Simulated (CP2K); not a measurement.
# C3H4N2 (SMILES CN=C=C=N): DFTB2

Aim: the energy change on altering one bond length of C3H4N2 at DFTB2, from 2 runs. 

The results are computed with CP2K 2026.2.

4 further runs of the same task are left out: 4 set aside as unsound or not needed.

## Step 1: Starting point

The species is C3H4N2 (9 atoms), meant as a singlet with charge 0. SMILES: `CN=C=C=N`. Geometry: relaxed at GFN2-xTB.

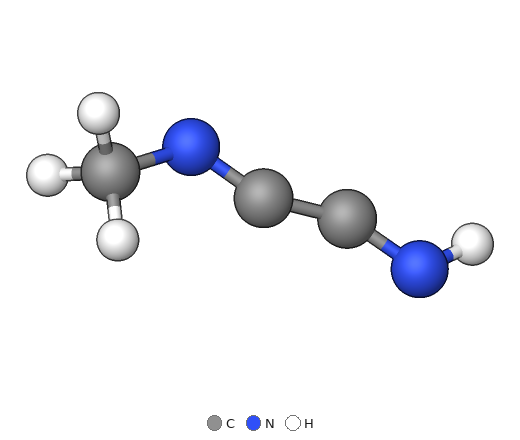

Viewed from a chosen angle; carbon grey, nitrogen blue, hydrogen white.

## Step 2: Energy and gradient at DFTB2

qs.inp reads:

```
&FORCE_EVAL
    METHOD QS
    &DFT
        ! Quickstep
        &QS
            METHOD DFTB
            EPS_DEFAULT 1.0E-10
            &DFTB
                SELF_CONSISTENT T
                &PARAMETER
                    PARAM_FILE_PATH DFTB/scc
                    PARAM_FILE_NAME scc_parameter
                    UFF_FORCE_FIELD uff_table
                &END PARAMETER
            &END DFTB
        &END QS
        &POISSON
            PERIODIC NONE
            POISSON_SOLVER ANALYTIC
        &END POISSON
        ! SCF settings
        &SCF
            SCF_GUESS ATOMIC
            EPS_SCF 1.0E-06
            MAX_SCF 30
            &OT
                MINIMIZER DIIS
                PRECONDITIONER FULL_SINGLE_INVERSE
            &END OT
            &OUTER_SCF
                EPS_SCF 1.0E-06
                MAX_SCF 5
            &END OUTER_SCF
        &END SCF
        ! extra output
        &PRINT
            &MOMENTS
                PERIODIC F
                REFERENCE COM
                MAX_MOMENT 1
            &END MOMENTS
            &MO_CUBES
                NLUMO 5
                NHOMO -1
                WRITE_CUBE F
            &END MO_CUBES
            &HIRSHFELD OFF
            &END HIRSHFELD
        &END PRINT
    &END DFT
    ! structure
    &SUBSYS
        &CELL
            ABC 10.4 13.8 11
            PERIODIC NONE
        &END CELL
        &COORD
            C      0.471210    -1.654050    -0.627060
            N      0.219680    -0.744600     0.444490
            C     -0.116570     0.435510     0.273250
            C     -0.452740     1.606070     0.671810
            N     -0.793160     2.783790     0.518450
            H     -0.219690    -2.492760    -0.515400
            H      1.482020    -2.046000    -0.498190
            H      0.364650    -1.221740    -1.626720
            H     -0.955390     3.333770     1.359370
        &END COORD
        &TOPOLOGY
            &CENTER_COORDINATES
            &END CENTER_COORDINATES
        &END TOPOLOGY
    &END SUBSYS
    ! extra output
    &PRINT
        &FORCES ON
        &END FORCES
    &END PRINT
&END FORCE_EVAL

&GLOBAL
    PROJECT_NAME qs
    RUN_TYPE ENERGY_FORCE
    PRINT_LEVEL MEDIUM
&END GLOBAL
```

The run is started by

```sh
$ OMP_NUM_THREADS=1 cp2k.psmp -i qs.inp -o qs.out
```

What it wrote:

```text
CP2K| version string:                                       CP2K version 2026.2
[...]
 GLOBAL| Method name                                                        CP2K
[...]
 GLOBAL| Run type                                                   ENERGY_FORCE
[...]
                             - Atoms:                                          9
[...]
                             - Spherical basis functions:                     24
[...]
 Number of electrons:                                                         26
[...]
     1 OT DIIS     0.80E-01    0.0     0.22033209        -8.8690599570 -8.87E+00
[...]
    15 OT DIIS     0.80E-01    0.0     0.00000049       -11.2920245750 -2.77E-11
  *** SCF run converged in    15 steps ***
[...]
 TB_DIPOLE| Moment [Debye]          0.18273525      -0.69629853      -0.02723941
 TB_DIPOLE| Derivative [a.u.]       0.00000000       0.00000000       0.00000000
 *** WARNING in qs_scf_post_tb.F:608 :: Printing of MO cube files not ***
 *** implemented for TB methods.                                      ***
 ENERGY| Total FORCE_EVAL ( QS ) energy [hartree]            -11.292024575034230
 FORCES| Atomic forces [hartree/bohr]
 FORCES|   Atom     x               y               z               |f|
 FORCES|      1 -3.49064696E-04 -9.19992483E-05  6.66308674E-03   6.67285808E-03
 FORCES|      2  9.93000498E-03 -3.50254885E-02  1.98195778E-02   4.14512426E-02
 FORCES|      3  2.70238834E-03 -9.02186333E-03 -4.68551185E-02   4.77922489E-02
 FORCES|      4 -4.28307945E-03  1.54316382E-02  4.24266655E-02   4.53486733E-02
 FORCES|      5 -7.88684858E-03  2.66955489E-02 -2.51734026E-02   3.75307196E-02
 FORCES|      6 -4.16891968E-03 -8.00040483E-03 -3.00133974E-03   9.50759744E-03
 FORCES|      7  7.87320546E-03 -4.83908827E-03 -3.04519821E-03   9.73022979E-03
 FORCES|      8 -5.74074621E-04  3.14162589E-03 -6.02054165E-03   6.81515199E-03
 FORCES|      9 -3.24361175E-03  1.17100312E-02  1.51862707E-02   1.94491302E-02
 FORCES| Sum    -1.97758476E-16  0.00000000E+00  5.72458747E-17
 FORCES| Total atomic force                                       2.05877403E-16
[...]
```

It took 0.64 s on 1 thread of Arm Neoverse V1, shared host.

## Step 3: The distorted shape

calc.inp reads:

```
&GLOBAL
  PROJECT calc
  RUN_TYPE ENERGY_FORCE
  PRINT_LEVEL MEDIUM
&END

&FORCE_EVAL
  METHOD Quickstep
  &DFT
    ! Quickstep
    &QS
      METHOD DFTB
      EPS_DEFAULT 1.0E-10
      &DFTB
        SELF_CONSISTENT T
        &PARAMETER
          PARAM_FILE_PATH DFTB/scc
          PARAM_FILE_NAME scc_parameter
          UFF_FORCE_FIELD uff_table
        &END
      &END
    &END
    ! cluster boundary conditions
    &POISSON
      PERIODIC NONE
      POISSON_SOLVER ANALYTIC
    &END
    ! self-consistent field
    &SCF
      SCF_GUESS ATOMIC
      EPS_SCF 1.0E-06
      MAX_SCF 30
      &OT
        MINIMIZER DIIS
        PRECONDITIONER FULL_SINGLE_INVERSE
      &END
      &OUTER_SCF
        EPS_SCF 1.0E-06
        MAX_SCF 5
      &END
    &END
    ! extra output
    &PRINT
      &MOMENTS
        PERIODIC F
        REFERENCE COM
        MAX_MOMENT 1
      &END
      &MO_CUBES
        NLUMO 5
        NHOMO -1
        WRITE_CUBE F
      &END
      &HIRSHFELD OFF
      &END
    &END
  &END
  &SUBSYS
    ! vacuum box
    &CELL
      ABC 10.4 14.1 11
      PERIODIC NONE
    &END
    &COORD
      C      0.713036    -1.360488    -0.666143
      N      0.461506    -0.451038     0.405407
      C      0.125256     0.729072     0.234167
      C     -0.210914     1.899632     0.632727
      N     -0.551334     3.077352     0.479367
      H     -0.219690    -2.492760    -0.515400
      H      1.723846    -1.752438    -0.537273
      H      0.606476    -0.928178    -1.665803
      H     -0.713564     3.627332     1.320287
    &END
    &TOPOLOGY
      &CENTER_COORDINATES
      &END
    &END
  &END
  &PRINT
    &FORCES ON
    &END
  &END
&END
```

The run is started by

```sh
$ OMP_NUM_THREADS=1 cp2k.psmp -i calc.inp -o calc.out
```

What it wrote:

```text
CP2K| version string:                                       CP2K version 2026.2
[...]
 GLOBAL| Method name                                                        CP2K
[...]
 GLOBAL| Run type                                                   ENERGY_FORCE
[...]
                             - Atoms:                                          9
[...]
                             - Spherical basis functions:                     24
[...]
 Number of electrons:                                                         26
[...]
     1 OT DIIS     0.80E-01    0.0     0.21044373        -8.9169732536 -8.92E+00
[...]
    14 OT DIIS     0.80E-01    0.0     0.00000093       -11.2502853313 -3.33E-11
  *** SCF run converged in    14 steps ***
[...]
 TB_DIPOLE| Moment [Debye]          0.38604482      -0.15036043      -0.00267204
 TB_DIPOLE| Derivative [a.u.]       0.00000000       0.00000000       0.00000000
 *** WARNING in qs_scf_post_tb.F:608 :: Printing of MO cube files not ***
 *** implemented for TB methods.                                      ***
 ENERGY| Total FORCE_EVAL ( QS ) energy [hartree]            -11.250285331354515
 FORCES| Atomic forces [hartree/bohr]
 FORCES|   Atom     x               y               z               |f|
 FORCES|      1 -5.63750552E-02 -5.66510054E-02  2.55254007E-02   8.38989233E-02
 FORCES|      2  9.72126511E-03 -5.27476648E-02  1.03845763E-02   5.46320287E-02
 FORCES|      3  7.48098080E-04 -5.16082859E-03 -4.76563933E-02   4.79408555E-02
 FORCES|      4 -3.84560674E-03  1.48854239E-02  4.24004021E-02   4.51016478E-02
 FORCES|      5 -7.53529639E-03  2.66958569E-02 -2.52125898E-02   3.74849857E-02
 FORCES|      6  5.97231796E-02  7.16685493E-02 -1.07729870E-02   9.39111090E-02
 FORCES|      7  6.25163198E-03 -1.04909501E-02 -1.83973865E-03   1.23502055E-02
 FORCES|      8 -5.18802654E-03  1.09149739E-04 -7.99487188E-03   9.53129107E-03
 FORCES|      9 -3.50018986E-03  1.16914690E-02  1.51662016E-02   1.94667781E-02
 FORCES| Sum     9.54097912E-18  0.00000000E+00 -1.16226473E-16
 FORCES| Total atomic force                                       1.16617423E-16
[...]
```

Run time: 0.62 s. Hardware: 1 thread of Arm Neoverse V1, shared host.

## Step 4: Results

At DFTB2:

| quantity | value |
| --- | --- |
| first shape: total energy | -11.29202 Eh |
| first shape: dipole moment (from atomic charges alone) | 0.72 D |
| first shape: largest force on an atom | 2.458 eV/Å |
| distorted shape: total energy | -11.25029 Eh |
| distorted shape: dipole moment (from atomic charges alone) | 0.41 D |
| distorted shape: largest force on an atom | 4.829 eV/Å |
| energy change with the C1–H6 bond stretched from 1.092 to 1.475 Å | 1.136 eV |

**Reading.** With the C1–H6 bond stretched from 1.092 to 1.475 Å the energy rises by 1.14 eV (26 kcal/mol). The first shape isn't relaxed at this level, so the change isn't measured from a minimum. The largest force (first shape) is 2.46 eV/Å: the shape isn't a stationary point for this species at this level. The dipole (first shape) comes from point charges on the atoms alone, without atomic dipoles, so it is partial. The dipole (distorted shape) comes from point charges on the atoms alone, without atomic dipoles, so it is partial.
